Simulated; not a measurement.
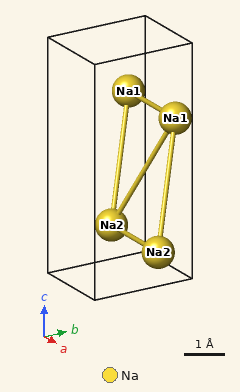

A crystal of Na (built on the hcp type), before the relaxation. Style: ball-and-stick. Shown: the cell of the calculation, repeated 2 × 1 × 1 with one cell outlined, slightly off an axis.

Level of theory: DFT PBE, scalar-relativistic, plane waves, PAW.

Input file:
```yaml
crystal:
  lattice:
    - [3.7682404875, 0.0, 0.0]
    - [-1.8841202437, 3.2633919897, 0.0]
    - [0.0, 0.0, 6.1547927962]
  atoms:
    - { symbol: Na, position: [0.3333333333, 0.6666666667, 0.75] }
    - { symbol: Na, position: [0.6666666667, 0.3333333333, 0.25] }
basis:
  ecutwfc: 420
  ecutrho_ratio: 4
kpoints:
  mp_grid: { grid: [14, 14, 8] }
hamiltonian:
  xc: pbe
scf:
  occupations: { method: gaussian, width: 0.05 }
output:
  forces: true
  stress: true
  eigenvalues: true
relax:
  f_tol: 0.01
  max_steps: 60
  cell: { stress_tol: 0.04 }
```

What does the optimiser find from here?

Answer. After 2 accepted moves (3 points after the start) the energy has fallen by 0.8 meV per cell of the calculation. All forces vanish by symmetry, so only the cell relaxes. Pressure: −0.16 GPa at the start and 0.01 GPa at the end. The SCF was repeated once at an unchanged geometry on a basis and grid sized afresh for the cell, which shifted the energy by less than 0.05 meV per cell of the calculation at most. No atom moves by more than 0.005 Å relative to the cell. The volume changes by −2.2 %, with a = b 3.768 → 3.742 Å (−0.7 %), c 6.155 → 6.103 Å (−0.8 %). Near-neighbour distances that change, for instance: Na1–Na1 3.768 → 3.742 Å. The space group stays P6_3/mmc (No. 194). The run took about 17 core-seconds on a shared host.

History of the run:

```
step  E − E(0), meV/atom  pressure, GPa  volume, Å³/atom                      note
   0                0.00          -0.16           37.843                          
   1               -0.15          -0.13           37.681                          
   2               -0.43           0.00           37.007                          
   3               -0.42           0.01           37.007  same geometry, new basis
```

The structure at the end:

```xyz
2
Lattice="3.7421 0.0000 0.0000 -1.8710 3.2408 0.0000 0.0000 0.0000 6.1031" Properties=species:S:1:pos:R:3 pbc="T T T"
Na    0.0000    2.1605    4.5773
Na    1.8710    1.0803    1.5258
```

After the run, drawn alike:

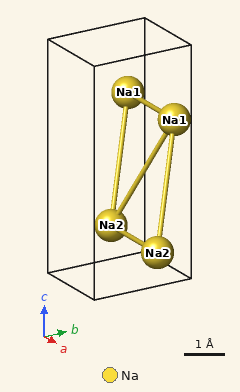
